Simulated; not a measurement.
## BH2Cl2F: molecular dynamics (part 1 of 4)

- system: BH2Cl2F
- method: RKS PBE0-D4/def2-SVP

It belongs to a series of runs on one base structure; here: dynamics from the highest image of the converged band.

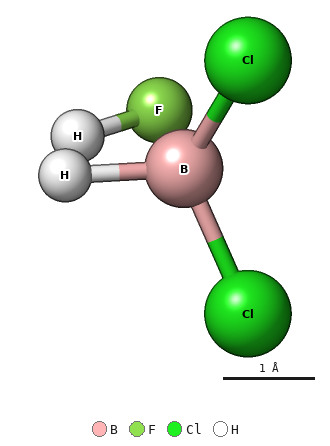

**Figure 1.** The starting structure (ball-and-stick view, seen at a tilt).

**The input**
```yaml
crystal:
  periodic: [false, false, false]
  atoms:
    - { symbol: B, position_ang: [0.014831, -0.297096, -0.015122] }
    - { symbol: F, position_ang: [0.016632, 0.061095, 1.551479] }
    - { symbol: Cl, position_ang: [1.535533, 0.194515, -0.760698] }
    - { symbol: Cl, position_ang: [-1.530462, 0.138918, -0.744541] }
    - { symbol: H, position_ang: [0.039798, -1.579526, 0.313993] }
    - { symbol: H, position_ang: [0.035069, -1.043804, 1.249088] }
basis:
  gaussian: { orbitals: def2-SVP }
hamiltonian:
  xc: pbe0
  dispersion: d4
md:
  timestep: 0.5
  n_steps: 200
  ensemble: nve
  temperature: 300.0
  initial_velocities: maxwell_boltzmann
  seed: 7130
```

Run on 2 threads of Arm Neoverse V1, 24 GiB of memory available, shared host.

Launch command:
```bash
dft run input.yaml --threads 2 --pin off --max-ram 3072MiB --backend cpu --events-out ev --progress --plain --runs-dir out
```

**The program's output**
```
Engine: dft, aarch64-unknown-linux-gnu
Functional definition: PBE0
  parameter a = 0.25
  parameter kappa = 0.804
  parameter beta = 0.06672455060314922
  exchange = (1 - a)*pbe_x(kappa = kappa, mu = beta*pi^2/3) + a*exact_x
  correlation = pbe_c(beta = beta)
760 factors; integrals over basis functions are off by at most 4.7e-4 eV
mean field evaluation 1: about -28449.3191 eV, gradient 2.0e1 eV
mean field evaluation 2: about -28448.8312 eV, gradient 2.8e1 eV
mean field evaluation 4: about -28449.9685 eV, gradient 4.9e-1 eV
mean field evaluation 8: about -28450.0107 eV, gradient 2.2e-2 eV
mean field -28450.01074832 eV, -1045.5186108908 hartree, gradient 5.6e-5 eV, S^2 0.000000; 0 other end points of the search recorded, 0 dependent functions left out
the calculation of the forces begins
reference -28450.01076641 eV, -1045.5186115556 hartree; 25, 25 occupied and 49, 49 virtual orbitals, 760 factors
md step     0: t =     0.00 fs  T =   300.0 K  F+E_penalty+E_count = -28450.11726564 eV  E_kin = 0.155112 eV  conserved = -28449.96215364 eV  (24 SCF iters)
these checks for a lower state are left out or cut short: starts, cluster_reference, orbital_swaps, neighbouring_geometries, increment
760 factors; integrals over basis functions are off by at most 4.5e-4 eV
mean field evaluation 16: about -28449.9629 eV, gradient 1.0e0 eV
mean field -28450.00673738 eV, -1045.5184634916 hartree, gradient 1.5e-5 eV, S^2 0.000000; 0 other end points of the search recorded, 0 dependent functions left out
the calculation of the forces begins
reference -28450.00675545 eV, -1045.5184641558 hartree; 25, 25 occupied and 49, 49 virtual orbitals, 760 factors
md step     1: t =     0.50 fs  T =   292.5 K  F+E_penalty+E_count = -28450.11334506 eV  E_kin = 0.151223 eV  conserved = -28449.96212252 eV  (29 SCF iters, 3 dispersion substeps)
[... from here on the SCF iterations and repeated set-up lines of each step are left out, up to the last step ...]
md step     2: t =     1.00 fs  T =   271.0 K  F+E_penalty+E_count = -28450.10213626 eV  E_kin = 0.140113 eV  conserved = -28449.96202325 eV  (29 SCF iters, 3 dispersion substeps)
md step     3: t =     1.50 fs  T =   238.6 K  F+E_penalty+E_count = -28450.08523872 eV  E_kin = 0.123369 eV  conserved = -28449.96187003 eV  (29 SCF iters, 3 dispersion substeps)
md step     4: t =     2.00 fs  T =   200.0 K  F+E_penalty+E_count = -28450.06509917 eV  E_kin = 0.103413 eV  conserved = -28449.96168642 eV  (29 SCF iters, 3 dispersion substeps)
md step     5: t =     2.50 fs  T =   160.8 K  F+E_penalty+E_count = -28450.04462980 eV  E_kin = 0.083126 eV  conserved = -28449.96150333 eV  (30 SCF iters, 3 dispersion substeps)
md step     6: t =     3.00 fs  T =   126.4 K  F+E_penalty+E_count = -28450.02671695 eV  E_kin = 0.065363 eV  conserved = -28449.96135399 eV  (30 SCF iters, 3 dispersion substeps)
md step     7: t =     3.50 fs  T =   101.4 K  F+E_penalty+E_count = -28450.01370265 eV  E_kin = 0.052436 eV  conserved = -28449.96126660 eV  (23 SCF iters, 3 dispersion substeps)
md step     8: t =     4.00 fs  T =    88.4 K  F+E_penalty+E_count = -28450.00695091 eV  E_kin = 0.045694 eV  conserved = -28449.96125672 eV  (23 SCF iters, 3 dispersion substeps)
md step     9: t =     4.50 fs  T =    87.6 K  F+E_penalty+E_count = -28450.00661212 eV  E_kin = 0.045290 eV  conserved = -28449.96132231 eV  (23 SCF iters, 3 dispersion substeps)
md step    10: t =     5.00 fs  T =    97.1 K  F+E_penalty+E_count = -28450.01165598 eV  E_kin = 0.050212 eV  conserved = -28449.96144421 eV  (24 SCF iters, 3 dispersion substeps)
md step    11: t =     5.50 fs  T =   113.3 K  F+E_penalty+E_count = -28450.02016429 eV  E_kin = 0.058572 eV  conserved = -28449.96159201 eV  (30 SCF iters, 3 dispersion substeps)
md step    12: t =     6.00 fs  T =   131.6 K  F+E_penalty+E_count = -28450.02979500 eV  E_kin = 0.068062 eV  conserved = -28449.96173334 eV  (30 SCF iters, 3 dispersion substeps)
md step    13: t =     6.50 fs  T =   147.8 K  F+E_penalty+E_count = -28450.03828484 eV  E_kin = 0.076444 eV  conserved = -28449.96184115 eV  (30 SCF iters, 3 dispersion substeps)
md step    14: t =     7.00 fs  T =   158.5 K  F+E_penalty+E_count = -28450.04387406 eV  E_kin = 0.081975 eV  conserved = -28449.96189878 eV  (30 SCF iters, 3 dispersion substeps)
md step    15: t =     7.50 fs  T =   161.8 K  F+E_penalty+E_count = -28450.04558120 eV  E_kin = 0.083682 eV  conserved = -28449.96189962 eV  (30 SCF iters, 3 dispersion substeps)
md step    16: t =     8.00 fs  T =   157.6 K  F+E_penalty+E_count = -28450.04331574 eV  E_kin = 0.081469 eV  conserved = -28449.96184694 eV  (30 SCF iters, 3 dispersion substeps)
md step    17: t =     8.50 fs  T =   147.2 K  F+E_penalty+E_count = -28450.03784274 eV  E_kin = 0.076092 eV  conserved = -28449.96175087 eV  (26 SCF iters, 3 dispersion substeps)
md step    18: t =     9.00 fs  T =   133.5 K  F+E_penalty+E_count = -28450.03063441 eV  E_kin = 0.069009 eV  conserved = -28449.96162515 eV  (30 SCF iters, 3 dispersion substeps)
md step    19: t =     9.50 fs  T =   120.2 K  F+E_penalty+E_count = -28450.02364414 eV  E_kin = 0.062157 eV  conserved = -28449.96148748 eV  (31 SCF iters, 3 dispersion substeps)
md step    20: t =    10.00 fs  T =   111.5 K  F+E_penalty+E_count = -28450.01902510 eV  E_kin = 0.057669 eV  conserved = -28449.96135657 eV  (30 SCF iters, 3 dispersion substeps)
md step    21: t =    10.50 fs  T =   111.4 K  F+E_penalty+E_count = -28450.01882792 eV  E_kin = 0.057577 eV  conserved = -28449.96125053 eV  (30 SCF iters, 3 dispersion substeps)
md step    22: t =    11.00 fs  T =   122.9 K  F+E_penalty+E_count = -28450.02471135 eV  E_kin = 0.063527 eV  conserved = -28449.96118399 eV  (30 SCF iters, 3 dispersion substeps)
md step    23: t =    11.50 fs  T =   148.0 K  F+E_penalty+E_count = -28450.03771164 eV  E_kin = 0.076546 eV  conserved = -28449.96116558 eV  (31 SCF iters, 3 dispersion substeps)
md step    24: t =    12.00 fs  T =   187.4 K  F+E_penalty+E_count = -28450.05811264 eV  E_kin = 0.096917 eV  conserved = -28449.96119596 eV  (30 SCF iters, 3 dispersion substeps)
md step    25: t =    12.50 fs  T =   240.2 K  F+E_penalty+E_count = -28450.08544288 eV  E_kin = 0.124176 eV  conserved = -28449.96126735 eV  (30 SCF iters, 3 dispersion substeps)
md step    26: t =    13.00 fs  T =   304.1 K  F+E_penalty+E_count = -28450.11859991 eV  E_kin = 0.157233 eV  conserved = -28449.96136647 eV  (30 SCF iters, 3 dispersion substeps)
md step    27: t =    13.50 fs  T =   376.4 K  F+E_penalty+E_count = -28450.15606777 eV  E_kin = 0.194592 eV  conserved = -28449.96147596 eV  (30 SCF iters, 3 dispersion substeps)
md step    28: t =    14.00 fs  T =   453.8 K  F+E_penalty+E_count = -28450.19618616 eV  E_kin = 0.234607 eV  conserved = -28449.96157894 eV  (30 SCF iters, 3 dispersion substeps)
md step    29: t =    14.50 fs  T =   533.3 K  F+E_penalty+E_count = -28450.23741549 eV  E_kin = 0.275753 eV  conserved = -28449.96166266 eV  (29 SCF iters, 3 dispersion substeps)
md step    30: t =    15.00 fs  T =   612.8 K  F+E_penalty+E_count = -28450.27854536 eV  E_kin = 0.316824 eV  conserved = -28449.96172088 eV  (29 SCF iters, 3 dispersion substeps)
md step    31: t =    15.50 fs  T =   690.6 K  F+E_penalty+E_count = -28450.31881047 eV  E_kin = 0.357059 eV  conserved = -28449.96175165 eV  (29 SCF iters, 3 dispersion substeps)
md step    32: t =    16.00 fs  T =   766.2 K  F+E_penalty+E_count = -28450.35792891 eV  E_kin = 0.396175 eV  conserved = -28449.96175420 eV  (29 SCF iters, 3 dispersion substeps)
md step    33: t =    16.50 fs  T =   840.1 K  F+E_penalty+E_count = -28450.39610444 eV  E_kin = 0.434375 eV  conserved = -28449.96172926 eV  (29 SCF iters, 3 dispersion substeps)
md step    34: t =    17.00 fs  T =   913.6 K  F+E_penalty+E_count = -28450.43402232 eV  E_kin = 0.472348 eV  conserved = -28449.96167385 eV  (29 SCF iters, 3 dispersion substeps)
md step    35: t =    17.50 fs  T =   988.9 K  F+E_penalty+E_count = -28450.47290409 eV  E_kin = 0.511326 eV  conserved = -28449.96157784 eV  (26 SCF iters, 3 dispersion substeps)
md step    36: t =    18.00 fs  T =  1069.9 K  F+E_penalty+E_count = -28450.51463363 eV  E_kin = 0.553197 eV  conserved = -28449.96143644 eV  (29 SCF iters, 3 dispersion substeps)
md step    37: t =    18.50 fs  T =  1161.4 K  F+E_penalty+E_count = -28450.56176715 eV  E_kin = 0.600495 eV  conserved = -28449.96127204 eV  (29 SCF iters, 3 dispersion substeps)
md step    38: t =    19.00 fs  T =  1268.7 K  F+E_penalty+E_count = -28450.61712766 eV  E_kin = 0.655982 eV  conserved = -28449.96114573 eV  (29 SCF iters, 3 dispersion substeps)
md step    39: t =    19.50 fs  T =  1395.8 K  F+E_penalty+E_count = -28450.68282697 eV  E_kin = 0.721686 eV  conserved = -28449.96114104 eV  (29 SCF iters, 3 dispersion substeps)
md step    40: t =    20.00 fs  T =  1542.8 K  F+E_penalty+E_count = -28450.75900992 eV  E_kin = 0.797704 eV  conserved = -28449.96130587 eV  (29 SCF iters, 3 dispersion substeps)
md step    41: t =    20.50 fs  T =  1705.1 K  F+E_penalty+E_count = -28450.84318203 eV  E_kin = 0.881583 eV  conserved = -28449.96159913 eV  (29 SCF iters, 3 dispersion substeps)
md step    42: t =    21.00 fs  T =  1874.1 K  F+E_penalty+E_count = -28450.93087916 eV  E_kin = 0.968975 eV  conserved = -28449.96190399 eV  (29 SCF iters, 3 dispersion substeps)
md step    43: t =    21.50 fs  T =  2041.1 K  F+E_penalty+E_count = -28451.01745742 eV  E_kin = 1.055350 eV  conserved = -28449.96210771 eV  (29 SCF iters, 3 dispersion substeps)
md step    44: t =    22.00 fs  T =  2200.4 K  F+E_penalty+E_count = -28451.09985405 eV  E_kin = 1.137685 eV  conserved = -28449.96216899 eV  (29 SCF iters, 3 dispersion substeps)
md step    45: t =    22.50 fs  T =  2350.2 K  F+E_penalty+E_count = -28451.17725785 eV  E_kin = 1.215130 eV  conserved = -28449.96212738 eV  (29 SCF iters, 3 dispersion substeps)
md step    46: t =    23.00 fs  T =  2491.8 K  F+E_penalty+E_count = -28451.25041273 eV  E_kin = 1.288347 eV  conserved = -28449.96206621 eV  (30 SCF iters, 3 dispersion substeps)
md step    47: t =    23.50 fs  T =  2626.7 K  F+E_penalty+E_count = -28451.32017243 eV  E_kin = 1.358114 eV  conserved = -28449.96205884 eV  (29 SCF iters, 3 dispersion substeps)
md step    48: t =    24.00 fs  T =  2754.8 K  F+E_penalty+E_count = -28451.38646579 eV  E_kin = 1.424324 eV  conserved = -28449.96214169 eV  (29 SCF iters, 3 dispersion substeps)
md step    49: t =    24.50 fs  T =  2873.4 K  F+E_penalty+E_count = -28451.44799762 eV  E_kin = 1.485686 eV  conserved = -28449.96231190 eV  (29 SCF iters, 3 dispersion substeps)
md step    50: t =    25.00 fs  T =  2978.0 K  F+E_penalty+E_count = -28451.50228943 eV  E_kin = 1.539761 eV  conserved = -28449.96252825 eV  (29 SCF iters, 3 dispersion substeps)
md step    51: t =    25.50 fs  T =  3062.5 K  F+E_penalty+E_count = -28451.54615827 eV  E_kin = 1.583446 eV  conserved = -28449.96271193 eV  (29 SCF iters, 3 dispersion substeps)
md step    52: t =    26.00 fs  T =  3121.7 K  F+E_penalty+E_count = -28451.57683426 eV  E_kin = 1.614059 eV  conserved = -28449.96277560 eV  (29 SCF iters, 3 dispersion substeps)
md step    53: t =    26.50 fs  T =  3153.8 K  F+E_penalty+E_count = -28451.59329762 eV  E_kin = 1.630620 eV  conserved = -28449.96267772 eV  (26 SCF iters, 3 dispersion substeps)
md step    54: t =    27.00 fs  T =  3161.2 K  F+E_penalty+E_count = -28451.59694929 eV  E_kin = 1.634484 eV  conserved = -28449.96246523 eV  (29 SCF iters, 3 dispersion substeps)
md step    55: t =    27.50 fs  T =  3150.1 K  F+E_penalty+E_count = -28451.59097737 eV  E_kin = 1.628727 eV  conserved = -28449.96225040 eV  (30 SCF iters, 3 dispersion substeps)
md step    56: t =    28.00 fs  T =  3126.8 K  F+E_penalty+E_count = -28451.57880076 eV  E_kin = 1.616689 eV  conserved = -28449.96211211 eV  (29 SCF iters, 3 dispersion substeps)
md step    57: t =    28.50 fs  T =  3096.4 K  F+E_penalty+E_count = -28451.56297227 eV  E_kin = 1.600951 eV  conserved = -28449.96202144 eV  (29 SCF iters, 3 dispersion substeps)
md step    58: t =    29.00 fs  T =  3063.0 K  F+E_penalty+E_count = -28451.54556384 eV  E_kin = 1.583684 eV  conserved = -28449.96187990 eV  (29 SCF iters, 3 dispersion substeps)
md step    59: t =    29.50 fs  T =  3032.4 K  F+E_penalty+E_count = -28451.52949371 eV  E_kin = 1.567862 eV  conserved = -28449.96163174 eV  (29 SCF iters, 3 dispersion substeps)
md step    60: t =    30.00 fs  T =  3013.2 K  F+E_penalty+E_count = -28451.51927490 eV  E_kin = 1.557964 eV  conserved = -28449.96131111 eV  (29 SCF iters, 3 dispersion substeps)
md step    61: t =    30.50 fs  T =  3015.9 K  F+E_penalty+E_count = -28451.52037938 eV  E_kin = 1.559351 eV  conserved = -28449.96102863 eV  (29 SCF iters, 3 dispersion substeps)
md step    62: t =    31.00 fs  T =  3049.4 K  F+E_penalty+E_count = -28451.53755042 eV  E_kin = 1.576656 eV  conserved = -28449.96089460 eV  (30 SCF iters, 3 dispersion substeps)
md step    63: t =    31.50 fs  T =  3118.0 K  F+E_penalty+E_count = -28451.57309133 eV  E_kin = 1.612121 eV  conserved = -28449.96097034 eV  (29 SCF iters, 3 dispersion substeps)
md step    64: t =    32.00 fs  T =  3219.5 K  F+E_penalty+E_count = -28451.62588758 eV  E_kin = 1.664631 eV  conserved = -28449.96125651 eV  (29 SCF iters, 3 dispersion substeps)
md step    65: t =    32.50 fs  T =  3345.4 K  F+E_penalty+E_count = -28451.69138177 eV  E_kin = 1.729686 eV  conserved = -28449.96169616 eV  (29 SCF iters, 3 dispersion substeps)
md step    66: t =    33.00 fs  T =  3481.9 K  F+E_penalty+E_count = -28451.76246588 eV  E_kin = 1.800287 eV  conserved = -28449.96217842 eV  (29 SCF iters, 3 dispersion substeps)
md step    67: t =    33.50 fs  T =  3614.1 K  F+E_penalty+E_count = -28451.83119499 eV  E_kin = 1.868625 eV  conserved = -28449.96256966 eV  (29 SCF iters, 3 dispersion substeps)
md step    68: t =    34.00 fs  T =  3729.1 K  F+E_penalty+E_count = -28451.89085953 eV  E_kin = 1.928086 eV  conserved = -28449.96277334 eV  (29 SCF iters, 3 dispersion substeps)
md step    69: t =    34.50 fs  T =  3819.3 K  F+E_penalty+E_count = -28451.93751093 eV  E_kin = 1.974721 eV  conserved = -28449.96278987 eV  (29 SCF iters, 3 dispersion substeps)
md step    70: t =    35.00 fs  T =  3882.3 K  F+E_penalty+E_count = -28451.97004142 eV  E_kin = 2.007315 eV  conserved = -28449.96272620 eV  (29 SCF iters, 3 dispersion substeps)
md step    71: t =    35.50 fs  T =  3918.5 K  F+E_penalty+E_count = -28451.98871505 eV  E_kin = 2.026002 eV  conserved = -28449.96271328 eV  (26 SCF iters, 3 dispersion substeps)
md step    72: t =    36.00 fs  T =  3927.3 K  F+E_penalty+E_count = -28451.99334621 eV  E_kin = 2.030559 eV  conserved = -28449.96278746 eV  (29 SCF iters, 3 dispersion substeps)
md step    73: t =    36.50 fs  T =  3906.7 K  F+E_penalty+E_count = -28451.98278762 eV  E_kin = 2.019924 eV  conserved = -28449.96286352 eV  (29 SCF iters, 3 dispersion substeps)
md step    74: t =    37.00 fs  T =  3855.2 K  F+E_penalty+E_count = -28451.95611091 eV  E_kin = 1.993284 eV  conserved = -28449.96282693 eV  (29 SCF iters, 3 dispersion substeps)
md step    75: t =    37.50 fs  T =  3774.5 K  F+E_penalty+E_count = -28451.91419155 eV  E_kin = 1.951554 eV  conserved = -28449.96263779 eV  (29 SCF iters, 3 dispersion substeps)
md step    76: t =    38.00 fs  T =  3670.7 K  F+E_penalty+E_count = -28451.86024165 eV  E_kin = 1.897895 eV  conserved = -28449.96234712 eV  (29 SCF iters, 3 dispersion substeps)
md step    77: t =    38.50 fs  T =  3552.9 K  F+E_penalty+E_count = -28451.79901091 eV  E_kin = 1.836966 eV  conserved = -28449.96204450 eV  (29 SCF iters, 3 dispersion substeps)
md step    78: t =    39.00 fs  T =  3430.2 K  F+E_penalty+E_count = -28451.73536501 eV  E_kin = 1.773557 eV  conserved = -28449.96180800 eV  (29 SCF iters, 3 dispersion substeps)
md step    79: t =    39.50 fs  T =  3309.9 K  F+E_penalty+E_count = -28451.67303968 eV  E_kin = 1.711358 eV  conserved = -28449.96168201 eV  (29 SCF iters, 3 dispersion substeps)
md step    80: t =    40.00 fs  T =  3195.7 K  F+E_penalty+E_count = -28451.61397478 eV  E_kin = 1.652318 eV  conserved = -28449.96165717 eV  (29 SCF iters, 3 dispersion substeps)
md step    81: t =    40.50 fs  T =  3088.2 K  F+E_penalty+E_count = -28451.55838878 eV  E_kin = 1.596700 eV  conserved = -28449.96168843 eV  (29 SCF iters, 3 dispersion substeps)
md step    82: t =    41.00 fs  T =  2985.9 K  F+E_penalty+E_count = -28451.50552271 eV  E_kin = 1.543830 eV  conserved = -28449.96169233 eV  (29 SCF iters, 3 dispersion substeps)
md step    83: t =    41.50 fs  T =  2888.2 K  F+E_penalty+E_count = -28451.45491904 eV  E_kin = 1.493320 eV  conserved = -28449.96159878 eV  (29 SCF iters, 3 dispersion substeps)
md step    84: t =    42.00 fs  T =  2797.0 K  F+E_penalty+E_count = -28451.40758082 eV  E_kin = 1.446187 eV  conserved = -28449.96139426 eV  (29 SCF iters, 3 dispersion substeps)
md step    85: t =    42.50 fs  T =  2717.4 K  F+E_penalty+E_count = -28451.36618102 eV  E_kin = 1.405015 eV  conserved = -28449.96116623 eV  (30 SCF iters, 3 dispersion substeps)
md step    86: t =    43.00 fs  T =  2655.1 K  F+E_penalty+E_count = -28451.33381911 eV  E_kin = 1.372767 eV  conserved = -28449.96105192 eV  (30 SCF iters, 3 dispersion substeps)
md step    87: t =    43.50 fs  T =  2612.9 K  F+E_penalty+E_count = -28451.31209459 eV  E_kin = 1.350976 eV  conserved = -28449.96111839 eV  (30 SCF iters, 3 dispersion substeps)
md step    88: t =    44.00 fs  T =  2589.5 K  F+E_penalty+E_count = -28451.30016102 eV  E_kin = 1.338861 eV  conserved = -28449.96129969 eV  (30 SCF iters, 3 dispersion substeps)
md step    89: t =    44.50 fs  T =  2580.4 K  F+E_penalty+E_count = -28451.29564921 eV  E_kin = 1.334189 eV  conserved = -28449.96146014 eV  (26 SCF iters, 3 dispersion substeps)
md step    90: t =    45.00 fs  T =  2582.1 K  F+E_penalty+E_count = -28451.29657167 eV  E_kin = 1.335059 eV  conserved = -28449.96151241 eV  (30 SCF iters, 3 dispersion substeps)
md step    91: t =    45.50 fs  T =  2593.8 K  F+E_penalty+E_count = -28451.30255983 eV  E_kin = 1.341093 eV  conserved = -28449.96146683 eV  (30 SCF iters, 3 dispersion substeps)
md step    92: t =    46.00 fs  T =  2617.4 K  F+E_penalty+E_count = -28451.31468175 eV  E_kin = 1.353284 eV  conserved = -28449.96139748 eV  (31 SCF iters, 3 dispersion substeps)
md step    93: t =    46.50 fs  T =  2655.3 K  F+E_penalty+E_count = -28451.33428582 eV  E_kin = 1.372901 eV  conserved = -28449.96138457 eV  (30 SCF iters, 3 dispersion substeps)
md step    94: t =    47.00 fs  T =  2708.2 K  F+E_penalty+E_count = -28451.36172469 eV  E_kin = 1.400246 eV  conserved = -28449.96147888 eV  (30 SCF iters, 3 dispersion substeps)
md step    95: t =    47.50 fs  T =  2773.2 K  F+E_penalty+E_count = -28451.39554813 eV  E_kin = 1.433858 eV  conserved = -28449.96169056 eV  (30 SCF iters, 3 dispersion substeps)
md step    96: t =    48.00 fs  T =  2843.9 K  F+E_penalty+E_count = -28451.43237891 eV  E_kin = 1.470398 eV  conserved = -28449.96198124 eV  (29 SCF iters, 3 dispersion substeps)
md step    97: t =    48.50 fs  T =  2911.3 K  F+E_penalty+E_count = -28451.46752873 eV  E_kin = 1.505256 eV  conserved = -28449.96227299 eV  (29 SCF iters, 3 dispersion substeps)
md step    98: t =    49.00 fs  T =  2966.4 K  F+E_penalty+E_count = -28451.49624469 eV  E_kin = 1.533769 eV  conserved = -28449.96247549 eV  (29 SCF iters, 3 dispersion substeps)
md step    99: t =    49.50 fs  T =  3002.9 K  F+E_penalty+E_count = -28451.51513421 eV  E_kin = 1.552594 eV  conserved = -28449.96254029 eV  (29 SCF iters, 3 dispersion substeps)
md step   100: t =    50.00 fs  T =  3018.0 K  F+E_penalty+E_count = -28451.52292907 eV  E_kin = 1.560417 eV  conserved = -28449.96251206 eV  (29 SCF iters, 3 dispersion substeps)
md step   101: t =    50.50 fs  T =  3012.1 K  F+E_penalty+E_count = -28451.51989844 eV  E_kin = 1.557393 eV  conserved = -28449.96250557 eV  (29 SCF iters, 3 dispersion substeps)
```

Cost: the PBE0-D4/def2-SVP dynamics run behind this (6 atoms in its input) took 3.8 min (wall time) on 2 threads of Arm Neoverse V1. The machine was shared, so the time is rough. The program was a development build.
